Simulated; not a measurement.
# Wannier-function calculation of Ga$_{2}$AsN

- system: Ga$_{2}$AsN (P-4m2, 4 atoms in the cell)
- method: maximally localised Wannier functions of r2SCAN bands, plane waves, PAW, no spin polarisation

The structure was built on a prototype by a generator; it need not be a known phase. The geometry comes from this level: r2SCAN. It belongs to a series of runs on one base structure; here: anion s p. Figures and captions count atoms from 1; the log counts them from 0 in places.

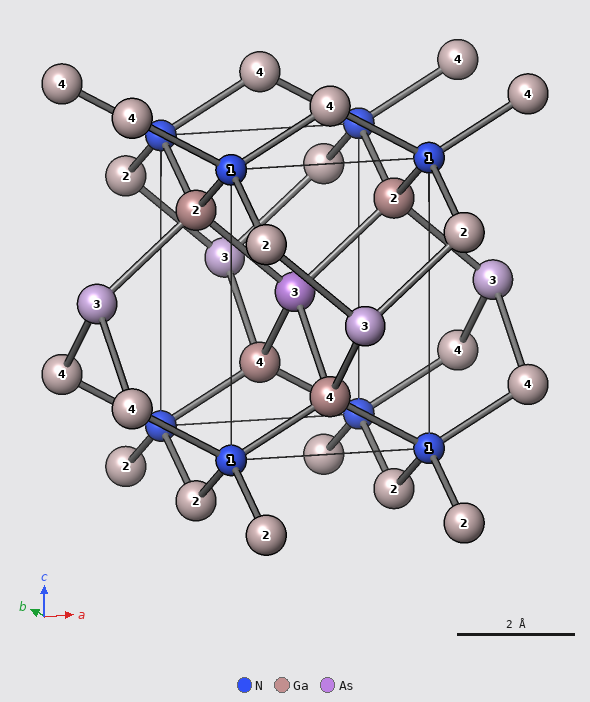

Figure 1. The input geometry (ball-and-stick view of the cell of the calculation, seen slightly off an axis; neighbours outside the cell are drawn fainter; atoms are numbered from 1 in the order of the input). An atom can appear more than once, as a periodic image.

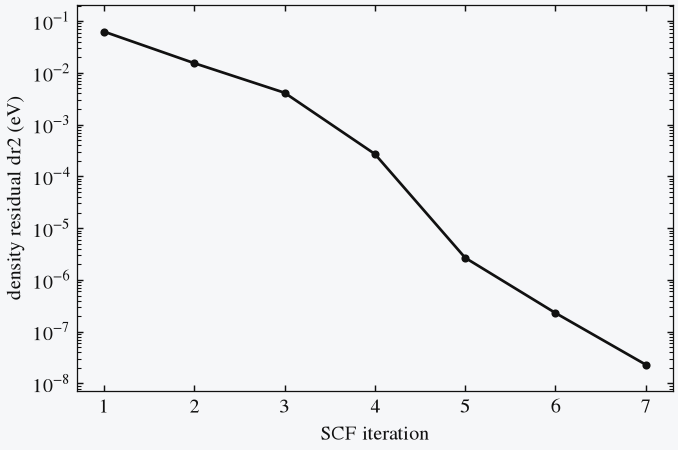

Figure 2. Convergence of the self-consistent field: density residual dr2 against the SCF iteration. The residual falls at every step.

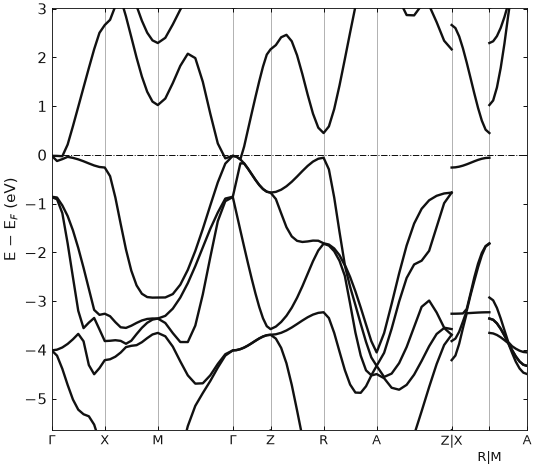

Figure 3. Band structure along Γ–X–M–Γ–Z–R–A–Z|X–R|M–A, with energies from the Fermi level. Bands cross the Fermi level: a metal at this level of theory.

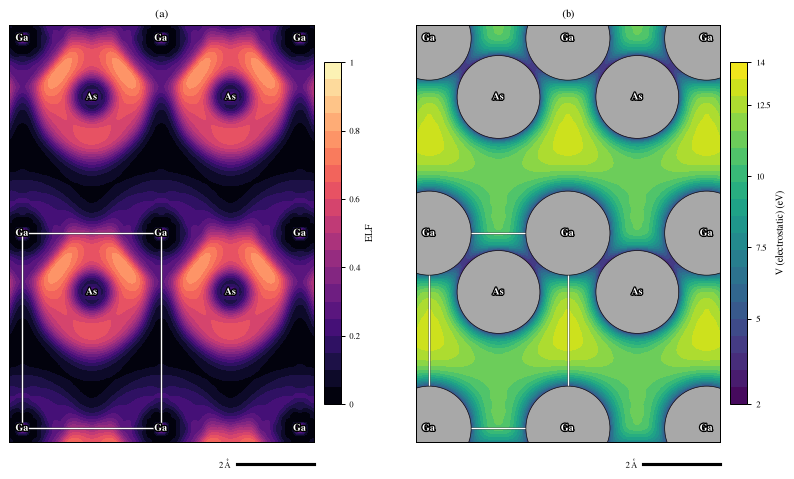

Figure 4. (a) ELF; (b) electrostatic potential energy of an electron on the (010) plane of the conventional cell. Grey discs, where drawn, cover atomic cores. Atoms in the plane: Ga and As. Ga–As (2.36 Å): the ELF peaks at about 0.80 between the atoms, as expected for localised, shared-pair bonding. Outside the cores the potential energy rises away from the atoms and is highest about 2.1 Å from the nearest atoms; outside the discs it spans about 11 eV, and its zero is arbitrary. Core electrons are frozen (PAW), so the fields are smoothed inside the atomic spheres.

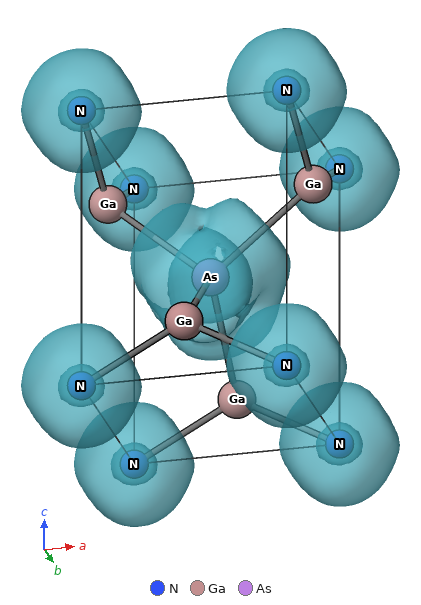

Figure 5. Isosurface of the electron localisation function at 0.6 (cyan), seen at an oblique angle. Core shells and regions of very low density are left out. Sticks mark near contacts. The outline is the cell set on symmetry axes. Profiles from the grid: Ga–N (2.06 Å): the ELF is about 0.45 at the midpoint. Ga–As (2.36 Å): the ELF peaks at about 0.80 between the atoms (a covalent bond).

The input that produced these results follows, with the program's output.

Input file
```yaml
crystal:
  lattice:
    - [3.6039325798, 0.0, 0.0]
    - [0.0, 3.6039325798, 0.0]
    - [0.0, 0.0, 5.06376931]
  atoms:
    - { symbol: "N", position: [0.0, 0.0, 0.0] }
    - { symbol: Ga, position: [0.0, 0.5, 0.8016276158] }
    - { symbol: As, position: [0.5, 0.5, 0.5] }
    - { symbol: Ga, position: [0.5, 0.0, 0.1983723842] }
kpoints:
  mp_grid: { grid: [6, 6, 4] }
  band_path:
    path:
      - [[0.0, 0.0, 0.0], [0.0, 0.5, 0.0], [0.5, 0.5, 1.126488332048e-32], [0.0, 0.0, 0.0], [2.640405003235e-49, 0.0, 0.5], [2.640405003235e-49, 0.5, 0.5], [0.5, 0.5, 0.5], [2.640405003235e-49, 0.0, 0.5]]
      - [[0.0, 0.5, 0.0], [2.640405003235e-49, 0.5, 0.5]]
      - [[0.5, 0.5, 1.126488332048e-32], [0.5, 0.5, 0.5]]
    npoints: 10
hamiltonian:
  xc: r2scan
scf:
  occupations: { method: fermi_dirac, width: 0.02 }
  n_extra_bands: 6
output:
  forces: false
  stress: false
  eigenvalues: true
  wannier:
    kmesh: [6, 6, 4]
    projections:
      - { species: "N", l: s, shell: 2 }
      - { species: "N", l: p, shell: 2 }
      - { species: As, l: s, shell: 4 }
      - { species: As, l: p, shell: 4 }
    minimise: true
    write_hr: true
    conv_tol: 1.0e-08
    max_iter: 3000
  write_density: true
  write_potential: true
  elf: true
  volumetric_format: npy
```

File wannier.win
```
! dft wannier90 interface
! projections by site (counted from 0) and shell: 0 2S, 0 2P, 2 4S, 2 4P
! states of the run's bands (counted from 1): 17-17, combinations of 6-24
! their least projectability: 0.4050
num_bands = 8
num_wann  = 8
num_iter  = 2000
conv_tol = 1e-8
conv_window = 5
guiding_centres = true
write_hr = true

begin unit_cell_cart
Ang
             3.6039325798                      0.0                      0.0
                      0.0             3.6039325798                      0.0
                      0.0                      0.0               5.06376931
end unit_cell_cart

begin atoms_frac
N                        0.0                      0.0                      0.0
Ga                       0.0                      0.5             0.8016276158
As                       0.5                      0.5                      0.5
Ga                       0.5                      0.0             0.1983723842
end atoms_frac

mp_grid = 6 6 4
```

Run as:
```bash
dft run input.yaml --threads 4 --pin off --max-ram 3686MiB --backend cpu --events-out ev --progress --plain --runs-dir out
```

The program's output
```
scf.n_extra_bands = 6 over 23 filled bands (N_el = 46.0): the run solves 29 bands
Engine: dft, aarch64-unknown-linux-gnu
Pseudopotentials: kind: paw
Pseudopotential: N, paw, valence charge 5, recommended cutoff 500 eV (meta_gga), N.paw
Pseudopotential: Ga, paw, valence charge 13, recommended cutoff 500 eV (meta_gga), Ga.paw
Pseudopotential: As, paw, valence charge 15, recommended cutoff 500 eV (meta_gga), As.paw
Functional definition: r2SCAN
  parameter k0 = 0.174
  parameter k1 = 0.065
  parameter a1 = 4.9479
  exchange = r2scan_x(k0 = k0, k1 = k1, a1 = a1)
  correlation = r2scan_c
Crystal: 4 atoms, lattice volume = 65.770 Å³
Basis set: ecut = 500 eV, 1691 PW (Γ), exchange–correlation on 108×108×160 points (64 copies of the dense FFT grid, shifted against one another)
Bands: 29, of which v1, the nominal top of the filled ones, is band 23 counted from 1 (22 counted from 0)
Symmetry: 8 space group operations
Space group: P-4m2 (ITA 115), of the structure as read, at distance tolerance 4.0e-5 Å
k-points: 30 of 144 (time reversal used)
Non-local potential: N, projectors of the file, l = 0: 2, l = 1: 2, l = 2: 1
Non-local potential: Ga, projectors of the file, l = 0: 2, l = 1: 2, l = 2: 3, l = 3: 1
Non-local potential: As, projectors of the file, l = 0: 2, l = 1: 2, l = 2: 3, l = 3: 1
PAW form: soft (Blöchl's): semilocal exchange-correlation on the pseudo side does not see the compensation charge
PAW frozen core: N, regenerated for the run's functional (the file was generated under x = pbe(κ = 0.804, μ = 0.2195149727645171), c = pbe(β = 0.06672455060314922))
PAW frozen core: Ga, regenerated for the run's functional (the file was generated under x = pbe(κ = 0.804, μ = 0.2195149727645171), c = pbe(β = 0.06672455060314922))
PAW frozen core: As, regenerated for the run's functional (the file was generated under x = pbe(κ = 0.804, μ = 0.2195149727645171), c = pbe(β = 0.06672455060314922))
PAW one-centre angular grid: N, 302 points (default); XC on 160 Gauss nodes
PAW one-centre angular grid: Ga, 590 points (default); XC on 160 Gauss nodes
PAW one-centre angular grid: As, 590 points (default); XC on 160 Gauss nodes
Initial density: superposition of atomic densities (neutral atoms: chi_scale 0, normalization atom), corrected by the library's trained network
Initial wavefunctions: pseudopotential atomic-orbital guess
Functional: x = r2scan, c = r2scan; τ floored in thin density (d = 2e-4 eV/Å³)
SCF iter   1: F=—  HF=-12830.705065 eV  |F-HF|=—  |Δ(HF+E_count)|=         —  Δρ=1.13e-2  dr2=6.27e-2  dr2_τ=5.11e-2  ethr=1.77e-3  ⟨swp⟩=6.0  Hψ=3667  notcnv=0
preconditioner: auto → Resta (q_TF=auto, 2.570 Å⁻¹)  ε∞=3.7  [insulator: Δε(μ)=0.473 eV  Ē_g=16.619 eV  σ=0.020 eV  W_gap=0.69  n_scr=20 (ndim 8)  ℏωp=27.5 eV  f_vac=0.024  D(μ)=0.54/eV (n_scr^D=0)  ε∞_Penn≈3.7]
SCF iter   2: F=—  HF=-12830.736789 eV  |F-HF|=—  |Δ(HF+E_count)|=   3.17e-2  Δρ=4.82e-3  dr2=1.54e-2  dr2_τ=1.15e-3  ethr=1.36e-4  ⟨swp⟩=2.7  Hψ=1944  notcnv=0  defer=46
preconditioner: auto → LDOS  [insulator: Δε(μ)=0.396 eV  Ē_g=16.490 eV  σ=0.020 eV  W_gap=0.73  n_scr=20 (ndim 8)  ℏωp=27.5 eV  f_vac=0.024  D(μ)=0.57/eV (n_scr^D=2)  ε∞_Penn≈3.8  β→1.0]
SCF iter   3: F=—  HF=-12830.736192 eV  |F-HF|=—  |Δ(HF+E_count)|=   5.96e-4  Δρ=2.72e-3  dr2=4.13e-3  dr2_τ=5.47e-4  ethr=3.36e-5  ⟨swp⟩=2.7  Hψ=1549  notcnv=0  defer=46
SCF iter   4: F=—  HF=-12830.735344 eV  |F-HF|=—  |Δ(HF+E_count)|=   8.49e-4  Δρ=7.08e-4  dr2=2.71e-4  dr2_τ=4.30e-5  ethr=8.99e-6  ⟨swp⟩=2.0  Hψ=1498  notcnv=0  defer=46
SCF iter   5: F=—  HF=-12830.735271 eV  |F-HF|=—  |Δ(HF+E_count)|=   7.28e-5  Δρ=8.98e-5  dr2=2.68e-6  dr2_τ=8.86e-7  ethr=5.90e-7  ⟨swp⟩=2.0  Hψ=1430  notcnv=0  defer=46
SCF iter   6: F=—  HF=-12830.735268 eV  |F-HF|=—  |Δ(HF+E_count)|=   2.88e-6  Δρ=2.45e-5  dr2=2.30e-7  dr2_τ=1.60e-8  ethr=5.84e-9  ⟨swp⟩=2.0  Hψ=1368  notcnv=0  defer=46
SCF iter   7: F=-12830.735268 eV  HF=-12830.735268 eV  |F-HF|=1.32e-8  |Δ(HF+E_count)|=   2.23e-7  Δρ=6.93e-6  dr2=2.31e-8  dr2_τ=6.60e-10  ethr=2.17e-10  ⟨swp⟩=7.2  Hψ=3101  notcnv=0
SCF 1 converged in 7 iterations: F = -12830.735268 eV  dr2 = 2.31e-8
  greatest PAW one-centre occupation: 0.999 electrons in one spin orbital (limit 2), on the As atom at site 2 (counted from 0), in its partial waves of l = 2
NSCF: frozen V_eff on 93 k-points
NSCF: frozen V_eff on 33 k-points
the Wannier pass solved 33 of the 144 points of its mesh, and has the states at the others by symmetry: states obtained by the crystal's operations at points that were solved too leave a residual of 2.39e-13 eV (read by the count's bands and the next), within 6.67e-6 eV
NSCF: frozen V_eff on 33 k-points
the Wannier pass solved 33 of the 144 points of its mesh, and has the states at the others by symmetry: states obtained by the crystal's operations at points that were solved too leave a residual of 2.29e-13 eV (read by the count's bands and the next), within 6.67e-6 eV
SCF converged after 7 iterations
Free energy (F): -12830.735268 eV
Harris-Foulkes:  -12830.735268 eV  (|F-HF|=1.32e-8)
Internal energy: -12830.734497 eV  (E = F + TS)
E sigma→0 (E₀):  -12830.734883 eV
Entropy (-TS):   -0.000772 eV (-0.193 meV/atom)
Fermi energy:    9.484107 eV
--- Per-component energies (eV) ---
  E_band       = -331.120420
  E_kinetic    = 463.463502
  E_local      = -5737.334309  (includes V_loc(G=0)·N_el)
  E_nonlocal   = 232.972939
  E_hartree    = 2819.202647
  E_xc         = -257.961189
  E_vxc        = -286.966315  (∫ρ·V_xc dr)
  E_paw        = -5988.547361  (= ΣΔE_a)
  E_vpaw       = -656.988586  (= ΣTr[D̂ρ^β])
  E_aug_tail   = -0.000069  (compensation charges beyond the density's cutoff)
  E_vtau       = 15.323761  (kinetic-family band-sum trace: ∫τ·v_τ [+ j·A + Jᵃ·Aᵃ] dr)
  E_ewald      = -4359.737546
  E_core_change = -2.793112  (= ΣΔE_core)
  E_smearing   = -0.000772  (= −TS)
  E_closure    = -0.000000  (closes the sum)
  Σ components = -12830.735268   (vs F -12830.735268, Δ=0.00e0)
--- Band table (eV; the first three rows and the last of 30) ---
  k-point 0: bands = ["-26.1268", "-26.1268", "-26.1248", "-26.0876", "-26.0689", "-7.3520", "-6.0607", "-6.0607", "-6.0252", "-5.9585", "-5.9318", "-5.9008", "-5.9008", "-5.8817", "-5.8211", "-5.7535", "-2.4128", "2.2659", "5.4719", "5.4719", "8.6180", "8.6245", "9.4647", "9.4647", "12.5012", "13.1050", "15.5223", "15.5223", "15.5480"]
  k-point 1: bands = ["-26.1268", "-26.1268", "-26.1248", "-26.0876", "-26.0689", "-7.3316", "-6.0576", "-6.0511", "-6.0511", "-5.9782", "-5.9311", "-5.9127", "-5.9127", "-5.8800", "-5.8228", "-5.5486", "-2.9085", "2.9638", "5.6194", "5.6194", "6.9444", "9.0872", "9.0872", "10.3357", "12.8350", "13.5328", "14.6130", "15.9295", "15.9295"]
  k-point 2: bands = ["-26.1268", "-26.1268", "-26.1247", "-26.0876", "-26.0689", "-7.3119", "-6.0823", "-6.0395", "-6.0395", "-5.9694", "-5.9417", "-5.9267", "-5.9267", "-5.8781", "-5.8247", "-5.3124", "-3.4035", "3.8315", "5.7927", "5.7927", "5.9092", "8.7094", "8.7094", "11.6487", "12.5692", "13.9154", "14.4976", "16.3361", "16.3361"]
  k-point 29: bands = ["-26.1282", "-26.1282", "-26.1214", "-26.0785", "-26.0718", "-7.0719", "-6.2003", "-6.0733", "-5.9652", "-5.9652", "-5.8943", "-5.8943", "-5.8531", "-5.8531", "-5.8466", "-4.4007", "-0.7902", "2.3356", "2.3356", "4.9865", "5.1549", "5.1549", "5.4311", "13.7598", "14.0677", "14.0677", "15.4238", "16.5508", "16.7276"]
Wannier search: line search 1 of at most 3000: gauge-dependent spread (as the search counts it) 3.8919542 Å², largest recent change 6.1e-1 Å² and fall left 4.6e-3 Å² against conv_tol 1.0e-8 Å², 0 stops escaped
```

File rho_z.tsv
```
# z_ang	rho[e/angstrom^3]
# format = dft-planar-average/11
# lattice	3.603932580	0.000000000	0.000000000
# lattice	0.000000000	3.603932580	0.000000000
# lattice	0.000000000	0.000000000	5.063769310
# sites	4
# site	7	0.000000000	0.000000000	0.000000000
# site	31	0.000000000	1.801966290	4.059257319
# site	33	1.801966290	1.801966290	2.531884655
# site	31	1.801966290	0.000000000	1.004511991
0.000000	4.794403e-1
0.126594	4.752746e-1
0.253188	4.597234e-1
0.379783	4.406869e-1
0.506377	4.609529e-1
0.632971	5.968354e-1
0.759565	8.989977e-1
0.886160	1.261819e0
1.012754	1.410580e0
1.139348	1.197106e0
1.265942	8.035454e-1
1.392537	4.903976e-1
1.519131	3.345198e-1
1.645725	2.824145e-1
1.772319	2.826638e-1
1.898913	3.278143e-1
2.025508	4.439049e-1
2.152102	6.625475e-1
2.278696	9.690287e-1
2.405290	1.259184e0
2.531885	1.380888e0
2.658479	1.259184e0
2.785073	9.690287e-1
2.911667	6.625475e-1
3.038262	4.439049e-1
3.164856	3.278143e-1
3.291450	2.826638e-1
3.418044	2.824145e-1
3.544639	3.345198e-1
3.671233	4.903976e-1
3.797827	8.035454e-1
3.924421	1.197106e0
4.051015	1.410580e0
4.177610	1.261819e0
4.304204	8.989977e-1
4.430798	5.968354e-1
4.557392	4.609529e-1
4.683987	4.406869e-1
4.810581	4.597234e-1
4.937175	4.752746e-1
```

File v_z.tsv
```
# z_ang	v_es[eV]	v_tot[eV]
# format = dft-planar-average/11
# xc	r2scan
# density_cutoff_ev	2000
# datasets	N=:simpson_from_first_knot:soft:shift=0	Ga=:simpson_from_first_knot:soft:shift=0	As=:simpson_from_first_knot:soft:shift=0
# lattice	3.603932580	0.000000000	0.000000000
# lattice	0.000000000	3.603932580	0.000000000
# lattice	0.000000000	0.000000000	5.063769310
# sites	4
# site	7	0.000000000	0.000000000	0.000000000
# site	31	0.000000000	1.801966290	4.059257319
# site	33	1.801966290	1.801966290	2.531884655
# site	31	1.801966290	0.000000000	1.004511991
0.000000	3.482943e0	-7.653505e0
0.126594	3.545372e0	-7.578073e0
0.253188	3.799842e0	-7.367147e0
0.379783	4.299036e0	-6.803096e0
0.506377	4.932272e0	-5.957028e0
0.632971	5.479448e0	-5.235747e0
0.759565	5.734425e0	-4.790911e0
0.886160	5.767439e0	-4.578840e0
1.012754	5.809382e0	-4.394076e0
1.139348	5.910336e0	-4.160992e0
1.265942	6.077905e0	-3.910840e0
1.392537	6.312190e0	-3.646387e0
1.519131	6.527343e0	-3.443517e0
1.645725	6.611199e0	-3.455073e0
1.772319	6.664521e0	-3.540443e0
1.898913	6.862893e0	-3.481108e0
2.025508	7.234749e0	-3.256951e0
2.152102	7.749720e0	-2.887815e0
2.278696	8.324512e0	-2.404249e0
2.405290	8.772623e0	-2.009228e0
2.531885	8.942002e0	-1.874550e0
2.658479	8.772623e0	-2.009228e0
2.785073	8.324512e0	-2.404249e0
2.911667	7.749720e0	-2.887815e0
3.038262	7.234749e0	-3.256951e0
3.164856	6.862893e0	-3.481108e0
3.291450	6.664521e0	-3.540443e0
3.418044	6.611199e0	-3.455073e0
3.544639	6.527343e0	-3.443517e0
3.671233	6.312190e0	-3.646387e0
3.797827	6.077905e0	-3.910840e0
3.924421	5.910336e0	-4.160992e0
4.051015	5.809382e0	-4.394076e0
4.177610	5.767439e0	-4.578840e0
4.304204	5.734425e0	-4.790911e0
4.430798	5.479448e0	-5.235747e0
4.557392	4.932272e0	-5.957028e0
4.683987	4.299036e0	-6.803096e0
4.810581	3.799842e0	-7.367147e0
4.937175	3.545372e0	-7.578073e0
```

Results in brief

- outcome: converged
- space group (tolerance 0.01 Å): P-4m2 (115)
- electrons treated: 46
- free energy: −12830.7353 eV
- total spread of the Wannier functions: 15.305 Å²
- Fermi energy: 9.484 eV
- band gap: none (metallic)
- hardware: 4 threads of Arm Neoverse V1, 24 GiB of memory available, shared host
- wall time: 13 s (CPU time 49 s)
- peak memory: 0.55 GiB
